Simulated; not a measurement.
# What passes: Re chain with one bond drawn out by 2.0 Å

The transmission of a Re chain with one bond drawn out by 2.0 Å, at zero bias (PBE). The grey steps count the channels that the perfect lead has open at each energy, the most that could pass. Where they leave the plot they lie above its upper end. The atoms stand where they were built, without relaxation. Spin–orbit coupling is left out. Both spins are treated alike.

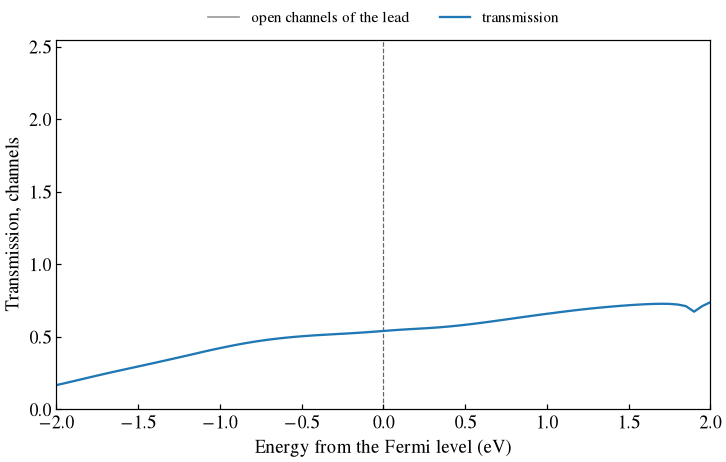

At the Fermi level the lead offers six channels for each spin, of which 0.540 gets through. That makes a conductance of 0.540 G₀ (G₀ = 2e²/h). The leads are straight, evenly spaced chains, which a free chain of such atoms needn't be.

Unless a measurement is named, the values are calculated.

Run time: 2.1 min on 2 threads of Arm Neoverse V2, shared host (SCF and transmission, PBE, Re, 12 atoms, k-mesh 1×1×3, cutoff 420 eV).
